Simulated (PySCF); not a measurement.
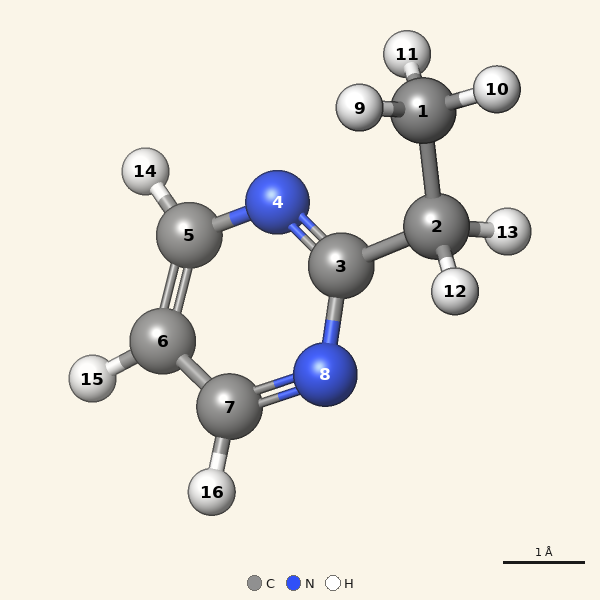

Geometry: a frame of a GFN2-xTB molecular-dynamics simulation, not a minimum.

Which atoms are bonded, and how long are the bonds?

| bond | length (Å) | order |
| --- | --- | --- |
| C1–C2 | 1.544 | single |
| C1–H9 | 1.101 | single |
| C1–H10 | 1.138 | single |
| C1–H11 | 1.125 | single |
| C2–C3 | 1.505 | single |
| C2–H12 | 1.105 | single |
| C2–H13 | 1.119 | single |
| C3–N4 | 1.291 | aromatic |
| C3–N8 | 1.372 | aromatic |
| N4–C5 | 1.320 | aromatic |
| C5–C6 | 1.363 | aromatic |
| C5–H14 | 1.107 | single |
| C6–C7 | 1.379 | aromatic |
| C6–H15 | 1.102 | single |
| C7–N8 | 1.358 | aromatic |
| C7–H16 | 1.088 | single |

Run time: the PBE0/pcSseg-1 NMR shielding run behind this (16 atoms in its input) needed 72 s (wall time) on one thread (processor not recorded).
